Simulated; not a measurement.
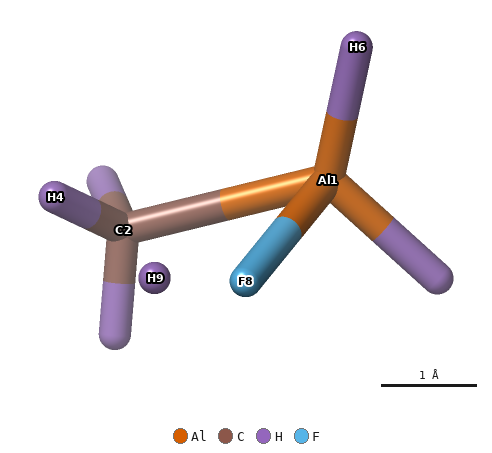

The structure as given in the input (stick view, seen at a tilt; atoms are numbered from 1 in the order of the input). Sticks mark near contacts. Bond lengths as drawn: Al–C 2.32 Å, Al–F 1.99 Å, Al–H 1.56 Å and C–H 1.11 Å.

# Run report: CH6AlF, geometry relaxation

System: CH6AlF.
Method: RKS B3LYP-D4/def2-SVP.

The input holds or restrains some coordinates. It belongs to a series of runs on one base structure; here: pulled along the bonds that form and break, towards end B. Figures and captions count atoms from 1; the log counts them from 0 in places.

**The input**
```yaml
crystal:
  periodic: [false, false, false]
  atoms:
    - { symbol: Al, position_ang: [0.0, 0.0, 0.0] }
    - { symbol: C, position_ang: [0.0, 0.0, 2.32] }
    - { symbol: H, position_ang: [-0.9996, -0.3092, 2.6905] }
    - { symbol: H, position_ang: [0.7676, -0.7111, 2.6905] }
    - { symbol: H, position_ang: [0.232, 1.0203, 2.6905] }
    - { symbol: H, position_ang: [1.351, 0.0, -0.78] }
    - { symbol: H, position_ang: [-1.351, 0.0, -0.78] }
    - { symbol: F, position_ang: [-0.2549, -1.8712, 0.6275] }
    - { symbol: H, position_ang: [-0.1755, -1.2885, 1.7562] }
basis:
  gaussian: { orbitals: def2-SVP }
hamiltonian:
  xc: b3lyp
  dispersion: d4
relax:
  f_tol: 0.15
  max_steps: 25
  restrain:
    - { distance: [0, 7], at: 1.69, k: 30.0 }
    - { distance: [8, 1], at: 1.11, k: 30.0 }
    - { distance: [0, 1], at: 3.17, k: 30.0 }
    - { distance: [8, 7], at: 2.12, k: 30.0 }
output:
  orbitals: {}
```

Command:
```bash
dft run input.yaml --threads 1 --pin off --max-ram 2048MiB --backend cpu --events-out ev --progress --plain --runs-dir out
```

**Output**
```
The last accepted step is kept in [file] (removed where the run ends without a failure and the disk answers)
Engine: dft, aarch64-unknown-linux-gnu
Functional definition: B3LYP
  parameter a0 = 0.2
  parameter ax = 0.72
  parameter ac = 0.81
  exchange = (1 - a0 - ax)*slater_x + ax*b88_x + a0*exact_x
  correlation = (1 - ac)*vwn_rpa_c + ac*lyp_c
805 factors; integrals over basis functions are off by at most 3.5e-4 eV
mean field evaluation 1: about -10437.3725 eV, gradient 5.0e1 eV
mean field evaluation 2: about -10433.1007 eV, gradient 6.5e1 eV
mean field evaluation 4: about -10442.9761 eV, gradient 3.7e0 eV
mean field evaluation 8: about -10443.0154 eV, gradient 1.1e-2 eV
mean field -10443.01536674 eV, -383.7737361977 hartree, gradient 2.3e-5 eV, S^2 0.000000; 0 other end points of the search recorded, 0 dependent functions left out
the calculation of the forces begins
reference -10443.01560902 eV, -383.7737451012 hartree; 17, 17 occupied and 59, 59 virtual orbitals, 805 factors
relax step   1: F+E_penalty+E_count = -10443.20222545 eV  Δ(F+E_penalty+E_count) = +0.000e0 eV  max|allowed force component| = 3.131e0 eV/Å  E_restraint = 24.37291561 eV  max|allowed force component, restraints' pulls added| = 2.360e1 eV/Å  Δτ_max = 0.0000 Å  (23 SCF iters, accepted)
  distance Al 0 - F 7 = 1.9900 Å
  distance H 8 - C 1 = 1.4174 Å
  distance Al 0 - C 1 = 2.3200 Å
  distance H 8 - F 7 = 1.2727 Å
these checks for a lower state are left out or cut short: starts, cluster_reference, orbital_swaps, neighbouring_geometries, increment
805 factors; integrals over basis functions are off by at most 3.6e-4 eV
mean field evaluation 16: about -10442.5123 eV, gradient 1.2e0 eV
mean field -10442.52946142 eV, -383.7558795065 hartree, gradient 6.6e-6 eV, S^2 0.000000; 0 other end points of the search recorded, 0 dependent functions left out
[... from here on the field's lines of each further geometry are left out, up to the last ...]
relax step   2: F+E_penalty+E_count = -10442.71137530 eV  Δ(F+E_penalty+E_count) = +4.909e-1 eV  max|allowed force component| = 3.248e0 eV/Å  E_restraint = 10.18235243 eV  max|allowed force component, restraints' pulls added| = 1.715e1 eV/Å  Δτ_max = 0.1949 Å  (32 SCF iters, accepted)
relax step   3: F+E_penalty+E_count = -10443.23870526 eV  Δ(F+E_penalty+E_count) = -5.273e-1 eV  max|allowed force component| = 3.323e0 eV/Å  E_restraint = 1.79581194 eV  max|allowed force component, restraints' pulls added| = 6.802e0 eV/Å  Δτ_max = 0.1929 Å  (32 SCF iters, accepted)
relax step   4: F+E_penalty+E_count = -10444.84414754 eV  Δ(F+E_penalty+E_count) = -1.605e0 eV  max|allowed force component| = 2.523e0 eV/Å  E_restraint = 0.05953304 eV  max|allowed force component, restraints' pulls added| = 2.142e0 eV/Å  Δτ_max = 0.1945 Å  (25 SCF iters, accepted)
relax step   5: F+E_penalty+E_count = -10445.87539908 eV  Δ(F+E_penalty+E_count) = -1.031e0 eV  max|allowed force component| = 1.586e0 eV/Å  E_restraint = 0.00413072 eV  max|allowed force component, restraints' pulls added| = 1.786e0 eV/Å  Δτ_max = 0.1948 Å  (25 SCF iters, accepted)
relax step   6: F+E_penalty+E_count = -10446.01225055 eV  Δ(F+E_penalty+E_count) = -1.369e-1 eV  max|allowed force component| = 5.341e-1 eV/Å  E_restraint = 0.00169736 eV  max|allowed force component, restraints' pulls added| = 5.668e-1 eV/Å  Δτ_max = 0.2000 Å  (25 SCF iters, accepted)
relax step   7: F+E_penalty+E_count = -10446.11243456 eV  Δ(F+E_penalty+E_count) = -1.002e-1 eV  max|allowed force component| = 3.130e-1 eV/Å  E_restraint = 0.00254376 eV  max|allowed force component, restraints' pulls added| = 2.631e-1 eV/Å  Δτ_max = 0.1914 Å  (24 SCF iters, accepted)
relax step   8: F+E_penalty+E_count = -10446.13576283 eV  Δ(F+E_penalty+E_count) = -2.333e-2 eV  max|allowed force component| = 3.725e-1 eV/Å  E_restraint = 0.00467740 eV  max|allowed force component, restraints' pulls added| = 2.907e-1 eV/Å  Δτ_max = 0.2000 Å  (24 SCF iters, accepted)
the calculation of the forces begins
reference -10445.97358250 eV, -383.8824486218 hartree; 17, 17 occupied and 59, 59 virtual orbitals, 805 factors
relax step   9: F+E_penalty+E_count = -10446.13918592 eV  Δ(F+E_penalty+E_count) = -3.423e-3 eV  max|allowed force component| = 2.754e-1 eV/Å  E_restraint = 0.00225925 eV  max|allowed force component, restraints' pulls added| = 1.039e-1 eV/Å  Δτ_max = 0.1286 Å  (25 SCF iters, accepted)
```

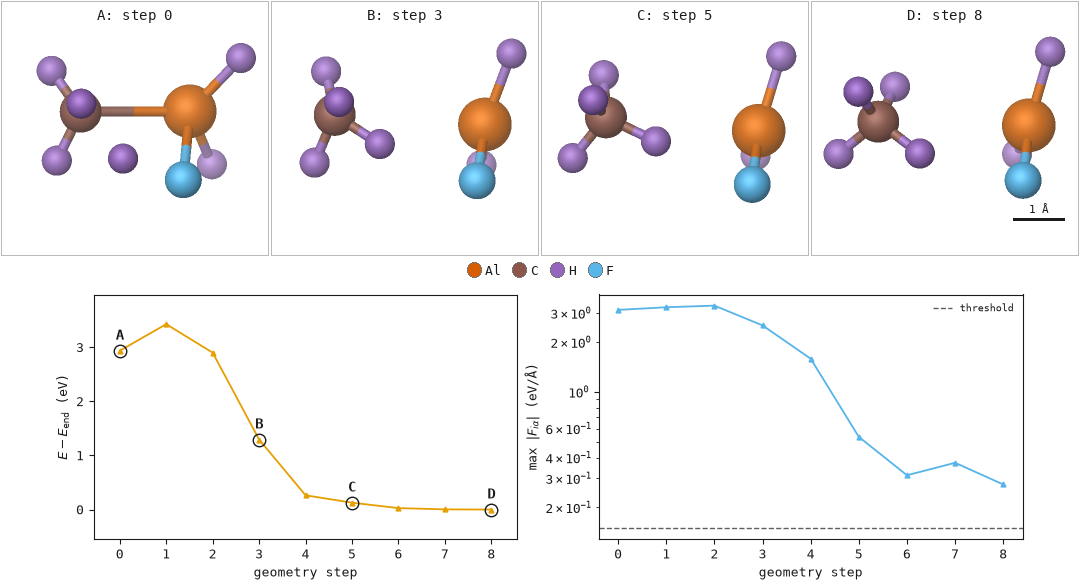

Frames of the restrained relaxation (ball-and-stick view, seen at a tilt) above the curves, on which the letters mark them (the first geometry is step 0 here and step 1 in the log).

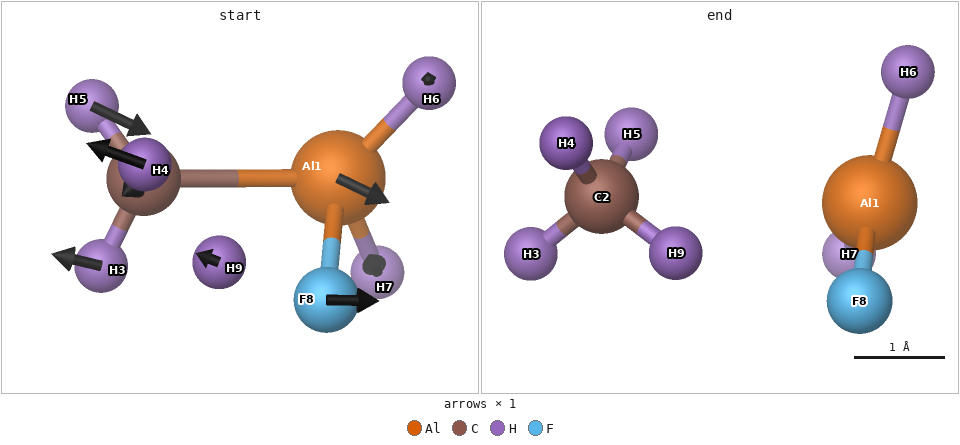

Before (left) and after (right) the restrained relaxation, at one scale (ball-and-stick view, seen at a tilt). The black arrows give the displacements, at true length. The largest move after the best rigid fit is that of H5, 0.74 Å. By element the largest moves are H 0.74 Å, Al 0.65 Å, F 0.60 Å, C 0.42 Å. Among the contacts that change: Al1–C2 2.320 → 3.166 Å, C2–H9 1.417 → 1.107 Å, Al1–F8 1.990 → 1.684 Å, Al1–H6 1.560 → 1.571 Å. Among the angles that change: H7–Al1–F8 92.7° → 116.7°, H6–Al1–F8 105.6° → 116.7°, H6–Al1–H7 120.0° → 126.5°. The energy falls by 2.937 eV in 8 geometry steps. Largest force component: 3.1 eV/Å at the start, 0.28 eV/Å at the end. (Atoms are counted from 1 in the order of the input.)

```
  distance Al 0 - F 7 = 1.6841 Å
  distance H 8 - C 1 = 1.1074 Å
  distance Al 0 - C 1 = 3.1657 Å
  distance H 8 - F 7 = 2.1295 Å
805 factors; integrals over basis functions are off by at most 6.5e-4 eV
mean field -10445.97332333 eV, -383.8824390974 hartree, gradient 5.9e-6 eV, S^2 0.000000; 1 other end points of the search recorded, 0 dependent functions left out
the calculation of the forces begins
reference -10445.97358250 eV, -383.8824486218 hartree; 17, 17 occupied and 59, 59 virtual orbitals, 805 factors
Total energy: -10446.13944510 eV, -383.8885439597 hartree
Atom 0 at    -0.042644    -0.384928    -0.513165 Å, force    -0.019797    -0.206702     0.161686 eV/Å
Atom 1 at    -0.048496    -0.270012     2.650442 Å, force    -0.010069    -0.125366    -0.112588 eV/Å
Atom 2 at    -0.962979    -0.155769     3.250113 Å, force     0.023513     0.012137    -0.011751 eV/Å
Atom 3 at     0.820751    -0.401901     3.311365 Å, force    -0.028159     0.013870    -0.018839 eV/Å
Atom 4 at     0.102637     0.657094     2.065211 Å, force    -0.013263    -0.067706     0.003642 eV/Å
Atom 5 at     1.410419     0.146947    -0.784163 Å, force     0.054072     0.023291     0.001874 eV/Å
Atom 6 at    -1.385054     0.381756    -0.794209 Å, force    -0.045570     0.029153     0.003638 eV/Å
Atom 7 at    -0.177916    -1.972970     0.030835 Å, force     0.003501     0.045917    -0.265799 eV/Å
Atom 8 at    -0.147117    -1.159917     1.998770 Å, force     0.035772     0.275406     0.238136 eV/Å
Dipole moment:     0.021661     0.257651     0.021887 e Å
```

**Trajectory as extended XYZ (Å, eV, eV/Å), 9 frames, from step=1 to step=9**
```
9
Properties=species:S:1:pos:R:3:forces:R:3 step=1 energy=-10443.20223
Al    0.0000    0.0000    0.0000   -0.3959  -2.1813   1.5274
C     0.0000    0.0000    2.3200   -0.4060  -0.1355  -1.2737
H    -0.9996   -0.3092    2.6905    0.0778   0.4049   0.4584
H     0.7676   -0.7111    2.6905    0.2558   0.3580   0.6500
H     0.2320    1.0203    2.6905    0.0178  -0.4795  -0.1015
H     1.3510    0.0000   -0.7800    0.4271   0.4158   0.1170
H    -1.3510    0.0000   -0.7800   -0.3854   0.7416  -0.0272
F    -0.2549   -1.8712    0.6275    0.3379   0.9647   1.7809
H    -0.1755   -1.2885    1.7562    0.0711  -0.0888  -3.1314
9
Properties=species:S:1:pos:R:3:forces:R:3 step=2 energy=-10442.71138
Al   -0.0117   -0.0984   -0.1678   -0.3286  -3.2482   2.1940
C    -0.0067   -0.0323    2.4675   -0.5290  -1.2069  -2.0834
H    -1.0194   -0.3125    2.7156   -0.6576   0.1515   1.6483
H     0.7860   -0.7226    2.7186    0.8378  -0.1721   1.9696
H     0.2332    1.0193    2.7019    0.0761  -0.3535  -0.7067
H     1.3698    0.0048   -0.7895    0.9014   0.5732  -0.1552
H    -1.3732    0.0102   -0.7940   -1.0947   0.9863  -0.4606
F    -0.2504   -1.8632    0.4882    0.4427   1.1121   0.1184
H    -0.1580   -1.1651    1.8748    0.3519   2.1577  -2.5245
9
Properties=species:S:1:pos:R:3:forces:R:3 step=3 energy=-10443.23870
Al   -0.0235   -0.2322   -0.3019   -0.1510  -2.8394   1.2728
C    -0.0150   -0.0650    2.6040   -0.1077  -0.4203  -1.2080
H    -1.0407   -0.3130    2.7705   -1.0791   0.0786   2.4506
H     0.8072   -0.7315    2.7821    1.0820  -0.2796   2.8716
H     0.2347    1.0150    2.6732   -0.0380  -0.6740  -1.2280
H     1.3918    0.0206   -0.7929    0.8196   0.6094  -0.0880
H    -1.4027    0.0369   -0.8064   -1.1739   1.1230  -0.4396
F    -0.2432   -1.8771    0.2960    0.4558   0.7063  -0.3084
H    -0.1389   -1.0133    1.9905    0.1923   1.6960  -3.3230
9
Properties=species:S:1:pos:R:3:forces:R:3 step=4 energy=-10444.84415
Al   -0.0344   -0.3762   -0.4321   -0.1142  -0.6501   0.1876
C    -0.0179   -0.0822    2.6789   -0.0200  -1.2596  -0.8542
H    -1.0566   -0.3049    2.9331    0.0047   0.3354   1.9031
H     0.8238   -0.7291    2.9654   -0.0012   0.4906   2.1420
H     0.2324    0.9953    2.6056   -0.1067  -0.6474  -0.7713
H     1.4241    0.0568   -0.7880    0.1139   0.2638   0.0386
H    -1.4515    0.1061   -0.8197   -0.2601   0.6463  -0.1393
F    -0.2239   -1.9434    0.1442    0.2437  -0.4307   0.0160
H    -0.1266   -0.8822    1.9279    0.1398   1.2517  -2.5225
9
Properties=species:S:1:pos:R:3:forces:R:3 step=5 energy=-10445.87540
Al   -0.0479   -0.4463   -0.4878   -0.0917  -0.2901   0.0125
C    -0.0199   -0.1140    2.6710   -0.1462  -1.5863  -0.4285
H    -1.0314   -0.2898    3.0975    0.6095   0.3087   0.5188
H     0.8042   -0.6983    3.1484   -0.5568   0.6521   0.5101
H     0.2244    0.9551    2.5690   -0.0515  -0.2650  -0.3066
H     1.4138    0.0741   -0.7804   -0.0903   0.0720   0.0464
H    -1.4550    0.1611   -0.8264    0.0251   0.2919  -0.0316
F    -0.2037   -2.0308    0.0554    0.1566  -0.1432  -0.1076
H    -0.1148   -0.7708    1.7685    0.1452   0.9600  -0.2135
9
Properties=species:S:1:pos:R:3:forces:R:3 step=6 energy=-10446.01225
Al   -0.0742   -0.5117   -0.4789   -0.0028   0.0849  -0.2380
C    -0.0223   -0.1693    2.6745   -0.0879  -0.5341  -0.1976
H    -0.9930   -0.2583    3.1828    0.1120   0.0912   0.1845
H     0.7852   -0.6347    3.2598   -0.1030   0.1548   0.1765
H     0.2123    0.8851    2.4803    0.0015  -0.0272  -0.1986
H     1.2900    0.1597   -0.8326    0.3992  -0.1539   0.1591
H    -1.3390    0.2892   -0.9271   -0.4027  -0.1086   0.1495
F    -0.1813   -2.0971    0.0770    0.0126   0.1078  -0.2061
H    -0.1081   -0.8225    1.7794    0.0711   0.3851   0.1708
9
Properties=species:S:1:pos:R:3:forces:R:3 step=7 energy=-10446.11243
Al   -0.0655   -0.4744   -0.5243   -0.0357   0.1403   0.2321
C    -0.0290   -0.1956    2.6355    0.0239  -0.0838  -0.0711
H    -0.9735   -0.2073    3.1966   -0.0395   0.0957  -0.0442
H     0.7739   -0.5598    3.2948    0.0324   0.1117  -0.0688
H     0.1994    0.8338    2.2963   -0.0490  -0.2588   0.0425
H     1.3877    0.1398   -0.7089   -0.1561  -0.1274  -0.0467
H    -1.4337    0.2973   -0.7867    0.1883  -0.1632  -0.0153
F    -0.1715   -2.0706    0.0080    0.0080   0.0878  -0.3130
H    -0.1182   -0.9229    1.8039    0.0276   0.1978   0.2845
9
Properties=species:S:1:pos:R:3:forces:R:3 step=8 energy=-10446.13576
Al   -0.0455   -0.3980   -0.4975   -0.0291  -0.3328   0.0350
C    -0.0448   -0.2397    2.6588    0.0242  -0.0323  -0.3725
H    -0.9692   -0.1928    3.2499    0.0000   0.0705  -0.0054
H     0.8128   -0.4601    3.3101   -0.0011   0.0849  -0.0197
H     0.1191    0.7305    2.1451   -0.0216  -0.1304   0.2074
H     1.4111    0.1176   -0.7823    0.0379   0.0709   0.0408
H    -1.3990    0.3427   -0.7965   -0.0223   0.0740   0.0425
F    -0.1770   -2.0016    0.0070    0.0077   0.1021  -0.2068
H    -0.1379   -1.0583    1.9205    0.0043   0.0932   0.2786
9
Properties=species:S:1:pos:R:3:forces:R:3 step=9 energy=-10446.13919
Al   -0.0426   -0.3849   -0.5132   -0.0198  -0.2067   0.1617
C    -0.0485   -0.2700    2.6504   -0.0101  -0.1254  -0.1126
H    -0.9630   -0.1558    3.2501    0.0235   0.0121  -0.0118
H     0.8208   -0.4019    3.3114   -0.0282   0.0139  -0.0188
H     0.1026    0.6571    2.0652   -0.0133  -0.0677   0.0036
H     1.4104    0.1469   -0.7842    0.0541   0.0233   0.0019
H    -1.3851    0.3818   -0.7942   -0.0456   0.0292   0.0036
F    -0.1779   -1.9730    0.0308    0.0035   0.0459  -0.2658
H    -0.1471   -1.1599    1.9988    0.0358   0.2754   0.2381
```

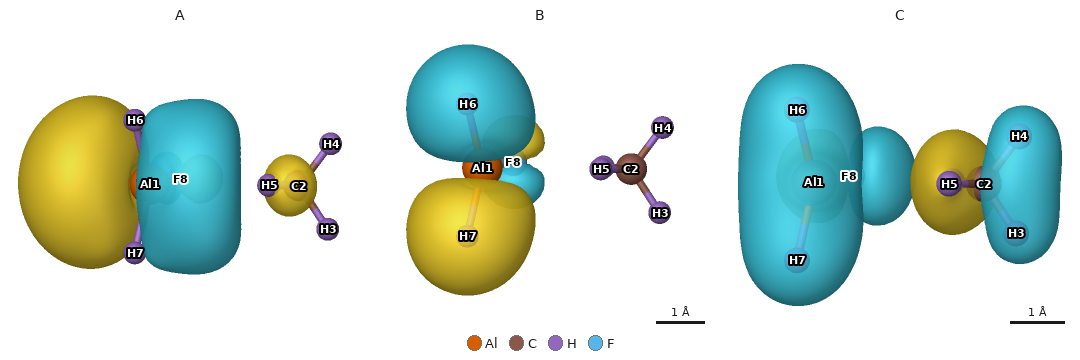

Three frontier orbitals at ±0.08 Å⁻³ᐟ² (yellow and cyan are the two phases). C is the HOMO−1 (−10.12 eV). It lies mainly on F8 (35 %), Al1 (20 %), C2 (15 %), H7 (10 %) and H6 (10 %). B is the HOMO (−8.47 eV). It lies mainly on Al1 (30 %), H6 (30 %) and H7 (30 %). A is the LUMO (−1.25 eV). By Hirshfeld shares it lies mainly on Al1 (75 %). The HOMO–LUMO gap is 7.22 eV between the orbital energies.

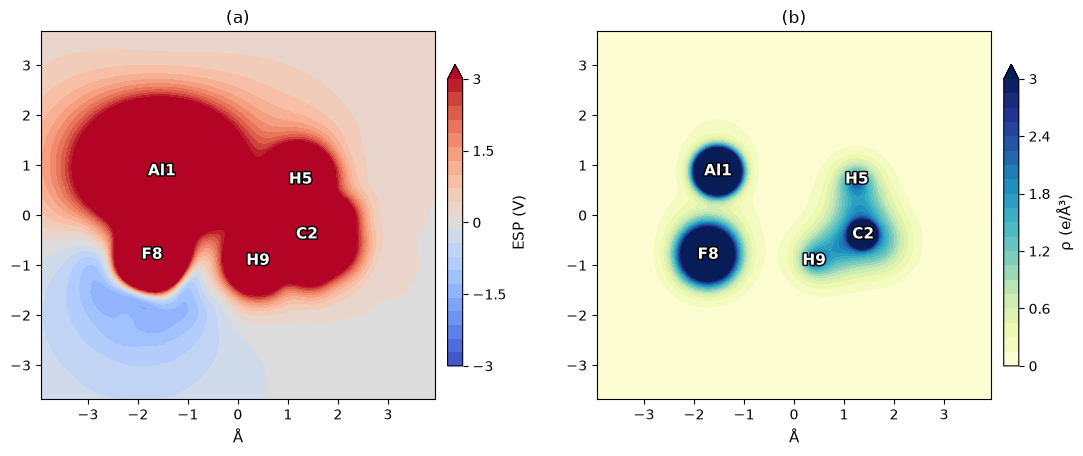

(a) electrostatic potential; (b) total electron density on the plane of atoms H5, C2 and H9. C2···Al1 (3.17 Å): ρ is about 0.06 e/Å³ halfway, with its minimum of 0.05 e/Å³ about 1.7 Å from C. Al–F (1.68 Å): ρ is about 0.75 e/Å³ halfway. C–H (1.11 Å): ρ at the midpoint is about 1.8 e/Å³.

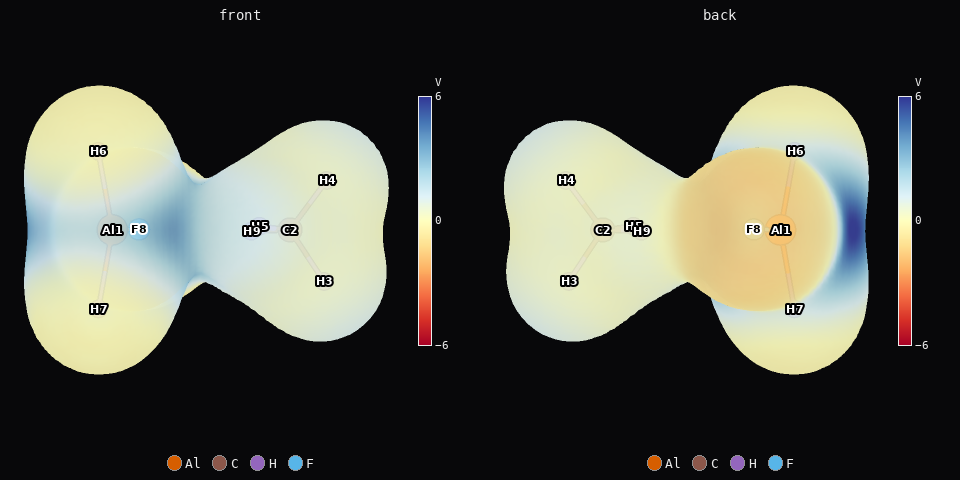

The electrostatic potential painted on the density surface at 0.004 e/bohr³, seen face on and from behind; the colour scale runs from red (negative) to blue (positive).

**Summary**

```tsv
quantity	value
outcome	converged under the restraints of the input
total energy	−10446.1394 eV
mean-field energy	−10445.9736 eV
largest force (length of the vector) at the end, held atoms and coordinates included	0.366 eV/Å
hardware	1 thread of Arm Neoverse V1, 24 GiB of memory available, shared host
wall time	25 s
peak memory	0.14 GiB
```
